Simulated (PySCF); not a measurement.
```xyz
15
charge 0, multiplicity 1
C    -2.4025    0.3237   -0.1965
C    -1.1522   -0.4460   -0.5710
C     0.1214    0.2732   -0.1537
O     0.1196    1.4038    0.2930
N     1.2626   -0.4497   -0.3305
C     2.5642    0.0690   -0.0101
H    -3.3064   -0.2035   -0.5346
H    -2.3901    1.3251   -0.6488
H    -2.4665    0.4652    0.8919
H    -1.1042   -0.6074   -1.6628
H    -1.1539   -1.4534   -0.1194
H     1.1855   -1.3844   -0.7073
H     3.0700   -0.5375    0.7593
H     3.2165    0.1231   -0.8975
H     2.4205    1.0846    0.3815
```

Work out the structure from the coordinates.

Formula C₄H₉NO. Its SMILES string is `CCC(=O)NC`. It has no ring. Among its groups: amide. Coordination: 3 C tetrahedral; 1 C trigonal planar; 1 N trigonal planar.

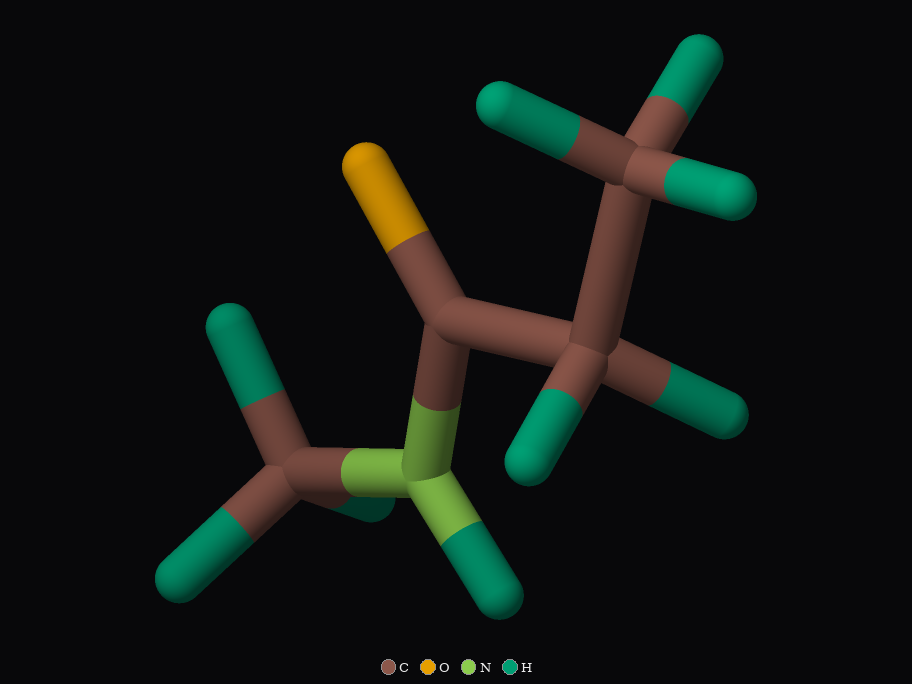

Figure drawn from computed geometries.

Cost: the TDDFT B3LYP/def2-SVPD run behind this (15 atoms in its input) needed 54 s of wall time on one thread of Intel Xeon at 2.5 GHz, with a peak memory of 0.92 GiB. The host was shared with other jobs, which can slow a run.
